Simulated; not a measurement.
# I on Au(111): change of the work function, part 2 of 5

Wanted: Δφ(θ) for I/Au(111), starting from the fcc site.

Plane-wave DFT, PBE, built-in PAW (the session's first sound run).

So far, work function, upper face (eV): step 2 (the clean slab) 5.16.

**3. The covered slab, k-mesh 4×4×1, coverage 0.111 ML**

System of this step: Au36I (I/Au(111)). The cell holds 37 atoms: 36 Au and 1 I. Cell: a = 8.655 Å, b = 8.655 Å, c = 27.651 Å, α = 90.0°, β = 90.0°, γ = 60.0°. Vacuum lies along c.

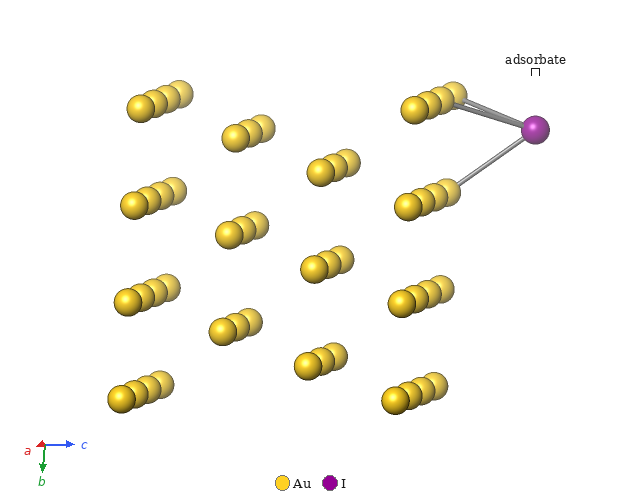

The cell of this step (gold yellow, iodine purple). Bonds to atoms that aren't drawn are left out. Some periodic images of atoms are drawn too.

The clean slab as it ended is repeated in the plane and the adsorbate is set on one face; the cell's size fixes the coverage, and the k-mesh shrinks with it to keep the sampling density about even. Adsorbate and upper layers relax, since the dipole depends on the height.

Contents of input.yaml:

```yaml
crystal:
  lattice:
    - [8.6549870016, 0.0, 0.0]
    - [4.3274935008, 7.4954386128, 0.0]
    - [0.0, 0.0, 27.6507450727]
  atoms:
    - { symbol: Au, position: [0.0, 0.0, 0.3254885167] }
    - { symbol: Au, position: [0.1111111111, 0.1111111111, 0.4106793169] }
    - { symbol: Au, position: [0.2222222222, 0.2222222222, 0.4988145769] }
    - { symbol: Au, position: [0.0, 0.0, 0.5892097818] }
    - { symbol: Au, position: [0.0, 0.3333333333, 0.3254885167] }
    - { symbol: Au, position: [0.1111111111, 0.4444444444, 0.4106793169] }
    - { symbol: Au, position: [0.2222222222, 0.5555555556, 0.4988145769] }
    - { symbol: Au, position: [0.0, 0.3333333333, 0.5892097818] }
    - { symbol: Au, position: [0.0, 0.6666666667, 0.3254885167] }
    - { symbol: Au, position: [0.1111111111, 0.7777777778, 0.4106793169] }
    - { symbol: Au, position: [0.2222222222, 0.8888888889, 0.4988145769] }
    - { symbol: Au, position: [0.0, 0.6666666667, 0.5892097818] }
    - { symbol: Au, position: [0.3333333333, 0.0, 0.3254885167] }
    - { symbol: Au, position: [0.4444444444, 0.1111111111, 0.4106793169] }
    - { symbol: Au, position: [0.5555555556, 0.2222222222, 0.4988145769] }
    - { symbol: Au, position: [0.3333333333, 0.0, 0.5892097818] }
    - { symbol: Au, position: [0.3333333333, 0.3333333333, 0.3254885167] }
    - { symbol: Au, position: [0.4444444444, 0.4444444444, 0.4106793169] }
    - { symbol: Au, position: [0.5555555556, 0.5555555556, 0.4988145769] }
    - { symbol: Au, position: [0.3333333333, 0.3333333333, 0.5892097818] }
    - { symbol: Au, position: [0.3333333333, 0.6666666667, 0.3254885167] }
    - { symbol: Au, position: [0.4444444444, 0.7777777778, 0.4106793169] }
    - { symbol: Au, position: [0.5555555556, 0.8888888889, 0.4988145769] }
    - { symbol: Au, position: [0.3333333333, 0.6666666667, 0.5892097818] }
    - { symbol: Au, position: [0.6666666667, 0.0, 0.3254885167] }
    - { symbol: Au, position: [0.7777777778, 0.1111111111, 0.4106793169] }
    - { symbol: Au, position: [0.8888888889, 0.2222222222, 0.4988145769] }
    - { symbol: Au, position: [0.6666666667, 0.0, 0.5892097818] }
    - { symbol: Au, position: [0.6666666667, 0.3333333333, 0.3254885167] }
    - { symbol: Au, position: [0.7777777778, 0.4444444444, 0.4106793169] }
    - { symbol: Au, position: [0.8888888889, 0.5555555556, 0.4988145769] }
    - { symbol: Au, position: [0.6666666667, 0.3333333333, 0.5892097818] }
    - { symbol: Au, position: [0.6666666667, 0.6666666667, 0.3254885167] }
    - { symbol: Au, position: [0.7777777778, 0.7777777778, 0.4106793169] }
    - { symbol: Au, position: [0.8888888889, 0.8888888889, 0.4988145769] }
    - { symbol: Au, position: [0.6666666667, 0.6666666667, 0.5892097818] }
    - { symbol: I, position: [0.1111111111, 0.1111111111, 0.6745114833] }
kpoints:
  mp_grid: { grid: [4, 4, 1] }
hamiltonian:
  xc: pbe
scf:
  occupations: { method: fermi_dirac, width: 0.1 }
  convergence: { dr2_threshold: 1.0e-08 }
efield:
  axis: 3
  dipole_correction: true
  ramp_position: 0.97
  ramp_width: 0.06
relax:
  f_tol: 0.02
  max_steps: 60
  constraints:
    - { sites: [0, 1, 4, 5, 8, 9, 12, 13, 16, 17, 20, 21, 24, 25, 28, 29, 32, 33] }
output:
  bader: true
  write_potential: true
  write_density: true
  volumetric_format: npy
```

Started as:

```console
dft run input.yaml --threads 4 --pin off --max-ram 12288MiB --backend cpu --events-out ev --progress --plain --runs-dir out
```

Numbers of over 12 decimals in the logs are rounded to 6 here.

The program printed:

```text
[...]
Crystal: 37 atoms, lattice volume = 1793.785 Å³
Basis set: ecut = 420 eV, 35091 PW (Γ), exchange–correlation on 120×120×384 points (8 copies of the dense FFT grid, shifted against one another)
Bands: 421, of which v1, the nominal top of the filled ones, is band 351 counted from 1 (350 counted from 0)
Symmetry: 6 space group operations
[...]
k-points: 4 of 16 (time reversal used)
[...]
SCF iter   1: F=—  HF=-480883.634246 eV  |F-HF|=—  |Δ(HF+E_count)|=         —  Δρ=2.46e-3  dr2=1.68e0  ethr=1.77e-3  p=-0.008 e·Å  D=-8.14e-4 V/Å  ΔV_dip=0.02 eV  dr2_dipole=4.30e-2  V_vac-E_F(+/−)=4.64/4.62 eV  ⟨swp⟩=6.8  Hψ=6726  notcnv=0  defer=177
[...]
SCF iter  10: F=-480883.588889 eV  HF=-480883.588889 eV  |F-HF|=4.08e-8  |Δ(HF+E_count)|=   1.89e-7  Δρ=2.83e-7  dr2=3.43e-9  ethr=1.43e-12  p=0.033 e·Å  D=3.37e-3 V/Å  ΔV_dip=-0.09 eV  dr2_dipole=5.73e-11  V_vac-E_F(+/−)=5.03/5.12 eV  ⟨swp⟩=10.0  Hψ=10690  notcnv=0
SCF 1 converged in 10 iterations: F = -480883.588889 eV  dr2 = 3.43e-9
[...]
relax step   1: F+E_penalty+E_count = -480883.58888946 eV  Δ(F+E_penalty+E_count) = +0.000e0 eV  max|allowed force component| = 5.342e-1 eV/Å  Δτ_max = 0.0000 Å  (10 SCF iters, accepted)
[...]
SCF iter   9: F=-480883.620597 eV  HF=-480883.620597 eV  |F-HF|=8.03e-9  |Δ(HF+E_count)|=   1.96e-8  Δρ=1.80e-7  dr2=6.38e-10  ethr=1.43e-12  p=0.013 e·Å  D=1.31e-3 V/Å  ΔV_dip=-0.04 eV  dr2_dipole=2.78e-12  V_vac-E_F(+/−)=5.09/5.12 eV  ⟨swp⟩=8.8  Hψ=9753  notcnv=0
SCF 2 converged in 9 iterations: F = -480883.620597 eV  dr2 = 6.38e-10
[...]
relax step   2: F+E_penalty+E_count = -480883.62059688 eV  Δ(F+E_penalty+E_count) = -3.171e-2 eV  max|allowed force component| = 2.947e-1 eV/Å  Δτ_max = 0.0911 Å  (9 SCF iters, accepted)
SCF iter   1: F=—  HF=-480883.654539 eV  |F-HF|=—  |Δ(HF+E_count)|=         —  Δρ=7.36e-4  dr2=1.06e-2  ethr=1.76e-5  p=0.013 e·Å  D=1.31e-3 V/Å  ΔV_dip=-0.04 eV  dr2_dipole=2.08e-4  V_vac-E_F(+/−)=5.09/5.12 eV  ⟨swp⟩=4.5  Hψ=3852  notcnv=0  defer=192
[...]
SCF iter   8: F=-480883.655571 eV  HF=-480883.655571 eV  |F-HF|=1.97e-8  |Δ(HF+E_count)|=   7.96e-8  Δρ=2.56e-7  dr2=4.49e-9  ethr=1.43e-12  p=0.019 e·Å  D=1.87e-3 V/Å  ΔV_dip=-0.05 eV  dr2_dipole=1.07e-10  V_vac-E_F(+/−)=5.07/5.12 eV  ⟨swp⟩=9.0  Hψ=10365  notcnv=0
SCF 3 converged in 8 iterations: F = -480883.655571 eV  dr2 = 4.49e-9
relax step   3: F+E_penalty+E_count = -480883.65557128 eV  Δ(F+E_penalty+E_count) = -3.497e-2 eV  max|allowed force component| = 1.992e-2 eV/Å  Δτ_max = 0.0320 Å  (8 SCF iters, accepted)
NSCF: frozen V_eff on 4 k-points
[...]
WARN: The output density's exchange-correlation potential varies sharply where the density is thin. Do not read a vacuum level from v_tot or v_xc, or from such a field of the output density. On a cell that repeats whose density bears no net charge and no dipole along the vacuum's axis use v_es (v_loc + v_h of the components); under efield.dipole_correction with no amplitude use v_es + v_field, which holds any externa [...]
SCF converged after 8 iterations
Free energy (F): -480883.655571 eV
[...]
Internal energy: -480883.152523 eV  (E = F + TS)
E sigma→0 (E₀):  -480883.404047 eV
Entropy (-TS):   -0.503049 eV (-13.596 meV/atom)
Fermi energy:    3.937827 eV
Dipole field:    D = 0.001862 V/Å  (p = 0.018459 e·Å, saw-weighted, corrected)
Work function:   Φ+ = 5.0710 eV   Φ− = 5.1225 eV
[...]
--- Forces (eV/Å), atoms counted from 1 ---
  atom   1  Au    -0.01534862    -0.00886153    -0.50196091
  atom   2  Au    -0.00000000     0.00000000     0.47393500
  atom   3  Au     0.00402398     0.00232325     0.01322403
  atom   4  Au     0.00493382     0.00284854     0.00813223
  atom   5  Au     0.00000000     0.01772306    -0.50196091
  atom   6  Au    -0.01233809    -0.02481369     0.44819545
  atom   7  Au     0.00467248    -0.00269766     0.01015441
  atom   8  Au    -0.00000000    -0.00569708     0.00813223
  atom   9  Au     0.00225093    -0.00129958    -0.45047453
  atom  10  Au     0.01532024     0.02309194     0.44819545
  atom  11  Au    -0.00000000    -0.00464649     0.01322403
  atom  12  Au     0.00005076    -0.00002931     0.00087375
  atom  13  Au     0.01534862    -0.00886153    -0.50196091
  atom  14  Au    -0.02765833     0.00172175     0.44819545
  atom  15  Au     0.00000000     0.00539532     0.01015441
  atom  16  Au    -0.00493382     0.00284854     0.00813223
  atom  17  Au    -0.00045652    -0.00026357    -0.47405040
  atom  18  Au    -0.00000000    -0.00000000     0.43124023
  atom  19  Au    -0.00467248    -0.00269766     0.01015441
  atom  20  Au    -0.00888836    -0.00513170    -0.01101431
  atom  21  Au     0.00000000     0.00052714    -0.47405040
  atom  22  Au    -0.01532024     0.02309194     0.44819545
  atom  23  Au     0.00860376    -0.00496738     0.00190601
  atom  24  Au    -0.00000000     0.01026339    -0.01101431
  atom  25  Au     0.00000000     0.00259915    -0.45047453
  atom  26  Au     0.02765833     0.00172175     0.44819545
  atom  27  Au    -0.00402398     0.00232325     0.01322403
  atom  28  Au    -0.00000000     0.00005861     0.00087375
  atom  29  Au     0.00045652    -0.00026357    -0.47405040
  atom  30  Au     0.01233809    -0.02481369     0.44819545
  atom  31  Au     0.00000000     0.00993477     0.00190601
  atom  32  Au     0.00888836    -0.00513170    -0.01101431
  atom  33  Au    -0.00225093    -0.00129958    -0.45047453
  atom  34  Au    -0.00000000     0.00000000     0.63520610
  atom  35  Au    -0.00860376    -0.00496738     0.00190601
  atom  36  Au    -0.00005076    -0.00002931     0.00087375
  atom  37  I      0.00000000     0.00000000    -0.01991927
  max |Σ_I F_I| component: 5.60e-6 eV/Å
--- Band table (eV) ---
  k-point 0: bands = [... 347 lower, 2.2186, 2.8586, 3.1450, 3.1450, 3.1569, 3.4825, 3.4825, 3.6792, ... 66 higher]
  k-point 1: bands = [... 347 lower, 2.8472, 3.0097, 3.0807, 3.1750, 3.6271, 4.1024, 4.1711, 4.4379, ... 66 higher]
  k-point 2: bands = [... 347 lower, 3.9029, 3.9175, 3.9177, 3.9434, 4.0992, 4.4436, 4.4903, 4.5074, ... 66 higher]
  k-point 3: bands = [... 347 lower, 3.9175, 3.9209, 3.9282, 4.0898, 4.1404, 4.2822, 4.3726, 4.4813, ... 66 higher]
--- Relaxed structure (3 steps of the walk, 3 accepted, 0 SCFs on fresh bases) ---
  F+E_penalty+E_count = -480883.65557128 eV   max|allowed force component| = 1.992e-2 eV/Å
  atoms:
    - { symbol: Au, position: [1.111111328069972e-11, 1.1111113280699722e-11, 0.325489] }
    - { symbol: Au, position: [0.111111, 0.111111, 0.4106793169] }
    - { symbol: Au, position: [0.221724, 0.221724, 0.499422] }
    - { symbol: Au, position: [-0.00392481, -0.00392481, 0.589400] }
    - { symbol: Au, position: [1.1111084274872951e-11, 0.333333, 0.325489] }
    - { symbol: Au, position: [0.111111, 0.444444, 0.4106793169] }
    - { symbol: Au, position: [0.221524, 0.555905, 0.498022] }
    - { symbol: Au, position: [-0.00392481, 0.341183, 0.589400] }
    - { symbol: Au, position: [-2.2222224060897133e-11, 0.666667, 0.325489] }
    - { symbol: Au, position: [0.111111, 0.777778, 0.4106793169] }
    - { symbol: Au, position: [0.221724, 0.889885, 0.499422] }
    - { symbol: Au, position: [0.000186917, 0.666573, 0.588827] }
    - { symbol: Au, position: [0.333333, 1.1111113280699722e-11, 0.325489] }
    - { symbol: Au, position: [0.444444, 0.111111, 0.4106793169] }
    - { symbol: Au, position: [0.555905, 0.221524, 0.498022] }
    - { symbol: Au, position: [0.341183, -0.00392481, 0.589400] }
    - { symbol: Au, position: [0.333333, 0.333333, 0.325489] }
    - { symbol: Au, position: [0.444444, 0.444444, 0.4106793169] }
    - { symbol: Au, position: [0.555905, 0.555905, 0.498022] }
    - { symbol: Au, position: [0.334971, 0.334971, 0.587803] }
    - { symbol: Au, position: [0.333333, 0.666667, 0.325489] }
    - { symbol: Au, position: [0.444444, 0.777778, 0.4106793169] }
    - { symbol: Au, position: [0.553851, 0.889741, 0.499220] }
    - { symbol: Au, position: [0.334971, 0.663392, 0.587803] }
    - { symbol: Au, position: [0.666667, -2.2222204306928902e-11, 0.325489] }
    - { symbol: Au, position: [0.777778, 0.111111, 0.4106793169] }
    - { symbol: Au, position: [0.889885, 0.221724, 0.499422] }
    - { symbol: Au, position: [0.666573, 0.000186917, 0.588827] }
    - { symbol: Au, position: [0.666667, 0.333333, 0.325489] }
    - { symbol: Au, position: [0.777778, 0.444444, 0.4106793169] }
    - { symbol: Au, position: [0.889741, 0.553851, 0.499220] }
    - { symbol: Au, position: [0.663392, 0.334971, 0.587803] }
    - { symbol: Au, position: [0.666667, 0.666667, 0.325489] }
    - { symbol: Au, position: [0.777778, 0.777778, 0.4106793169] }
    - { symbol: Au, position: [0.889741, 0.889741, 0.499220] }
    - { symbol: Au, position: [0.666573, 0.666573, 0.588827] }
    - { symbol: I, position: [0.111111, 0.111111, 0.675176] }
--- Bader charges: 37 sites ---
  site symbol  charge [e]  shift [e]
     0     Au     -0.0251     0.0000
     1     Au      0.0303     0.0000
     2     Au      0.0132     0.0000
     3     Au      0.0045     0.0000
     4     Au     -0.0251     0.0000
     5     Au      0.0267     0.0000
     6     Au      0.0199     0.0000
     7     Au      0.0045     0.0000
     8     Au     -0.0223     0.0000
     9     Au      0.0267     0.0000
    10     Au      0.0132     0.0000
    11     Au     -0.0209     0.0000
    12     Au     -0.0251     0.0000
    13     Au      0.0267     0.0000
    14     Au      0.0199     0.0000
    15     Au      0.0045     0.0000
    16     Au     -0.0240     0.0000
    17     Au      0.0319     0.0000
    18     Au      0.0199     0.0000
    19     Au     -0.0142     0.0000
    20     Au     -0.0241     0.0000
    21     Au      0.0267     0.0000
    22     Au      0.0161     0.0000
    23     Au     -0.0143     0.0000
    24     Au     -0.0223     0.0000
    25     Au      0.0267     0.0000
    26     Au      0.0132     0.0000
    27     Au     -0.0209     0.0000
    28     Au     -0.0240     0.0000
    29     Au      0.0267     0.0000
    30     Au      0.0161     0.0000
    31     Au     -0.0142     0.0000
    32     Au     -0.0224     0.0000
    33     Au      0.0315     0.0000
    34     Au      0.0161     0.0000
    35     Au     -0.0209     0.0000
    36      I     -0.0951     0.0000
  estimated error of the sums over rays = 3.3e-4 e
```

Wall time 8.5 min (4 threads of Arm Neoverse V1, shared host); peak memory 8.3 GiB; 34 min of CPU time.

Relaxation path:

```tsv
step	energy less that of the first step (eV)	largest force component (eV/Å)
1	0.0000	0.5342
2	-0.0317	0.2947
3	-0.0667	0.0199
```

Forces are held to the 6 operations that the run works with; a distortion that breaks them can't arise in this run.

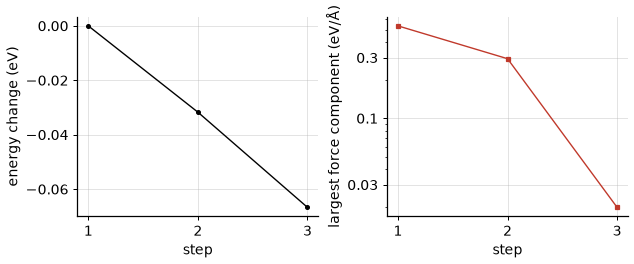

Energy and largest force along the relaxation.

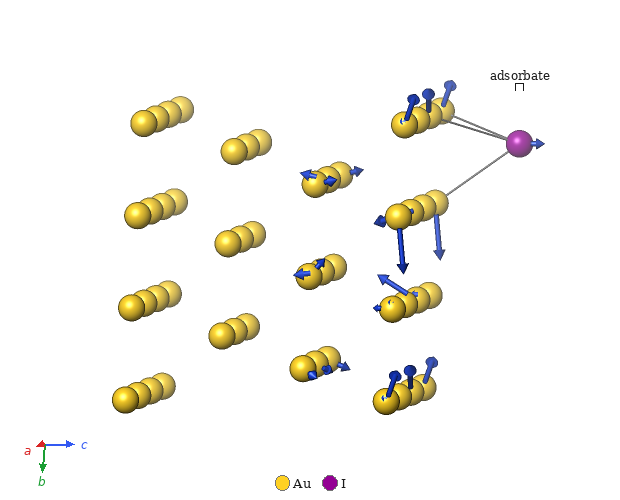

Displacements in the relaxation, exaggerated; the longest in the cell stands for 0.06 Å. Bonds to atoms that aren't drawn are left out. Some periodic images of atoms are drawn too.

The atoms that moved most (Å):

```tsv
atom	dx	dy	dz	length
Au16	0.051	-0.029	0.005	0.059
Au8	0.000	0.059	0.005	0.059
Au4	-0.051	-0.029	0.005	0.059
Au20	0.021	0.012	-0.039	0.046
Au32	-0.021	0.012	-0.039	0.046
Au24	0.000	-0.025	-0.039	0.046
Au7	-0.005	0.003	-0.022	0.023
Au19	0.005	0.003	-0.022	0.023
```

Final coordinates:

```xyz
37
Lattice="8.6550 0.0000 0.0000 4.3275 7.4954 0.0000 0.0000 0.0000 27.6507" Properties=species:S:1:pos:R:3
Au    0.0000    0.0000    9.0000
Au    1.4425    0.8328   11.3556
Au    2.8785    1.6619   13.8094
Au   -0.0510   -0.0294   16.2974
Au    1.4425    2.4985    9.0000
Au    2.8850    3.3313   11.3556
Au    4.3230    4.1668   13.7707
Au    1.4425    2.5573   16.2974
Au    2.8850    4.9970    9.0000
Au    4.3275    5.8298   11.3556
Au    5.7700    6.6701   13.8094
Au    2.8862    4.9963   16.2815
Au    2.8850    0.0000    9.0000
Au    4.3275    0.8328   11.3556
Au    5.7700    1.6604   13.7707
Au    2.9359   -0.0294   16.2974
Au    4.3275    2.4985    9.0000
Au    5.7700    3.3313   11.3556
Au    7.2170    4.1668   13.7707
Au    4.3487    2.5108   16.2532
Au    5.7700    4.9970    9.0000
Au    7.2125    5.8298   11.3556
Au    8.6439    6.6690   13.8038
Au    5.7700    4.9724   16.2532
Au    5.7700    0.0000    9.0000
Au    7.2125    0.8328   11.3556
Au    8.6615    1.6619   13.8094
Au    5.7700    0.0014   16.2815
Au    7.2125    2.4985    9.0000
Au    8.6550    3.3313   11.3556
Au   10.0975    4.1514   13.8038
Au    7.1912    2.5108   16.2532
Au    8.6550    4.9970    9.0000
Au   10.0975    5.8298   11.3556
Au   11.5510    6.6690   13.8038
Au    8.6538    4.9963   16.2815
I     1.4425    0.8328   18.6691
```

This step gave:

```yaml
energy_at_zero_smearing: -480883.4040 eV
work_function_upper_face: 5.071 eV
work_function_lower_face: 5.123 eV
dipole_along_the_normal: 0.01846 e·Å
step_between_the_vacuum_levels: -0.05149 eV
```

Running mean over 2.356 Å of the planar mean; the ramp of the sawtooth is left out. The electron's electrostatic potential energy less the Fermi level by z:

```tsv
z (Å)	electron's electrostatic potential energy less the Fermi level (eV)
4	5.12
5	5.12
6	5.06
7	4.04
8	-3.44
9	-8.29
10	-8.64
11	-8.72
12	-8.26
13	-8.11
14	-8.48
15	-7.47
16	-8.23
17	-6.05
18	1.84
19	3.90
20	4.54
21	5.01
22	5.07
23	5.07
24	5.07
```

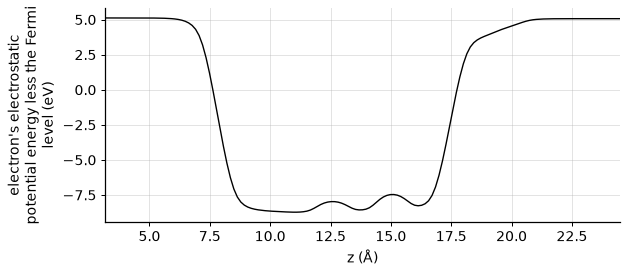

Electron's electrostatic potential energy less the Fermi level against z.

The relaxation took 3 steps and lowered the energy by 0.067 eV; the largest force on the free atoms ends at 0.020 eV/Å.

The covered face has 5.07 eV, -0.09 eV against the clean one; the bare back face has moved by +0.03 eV, a measure of how thin the slab is.

(Part 2 of 5 ends here.)

[Logs are printed without paths, hosts, clocks, repeated set-up lines and the standing remarks that a program may print on its own settings, such as how far it seeks lower states.]

[Hosts, paths, dates, database ids (printed as entryN), source tags and the programs' standing remarks are cut or masked in the printed files.]

[Maps of the electrostatic potential energy from the program leave out the sawtooth potential of an applied field or a dipole correction, so their vacuum need not be flat; planar profiles and work functions include it.]
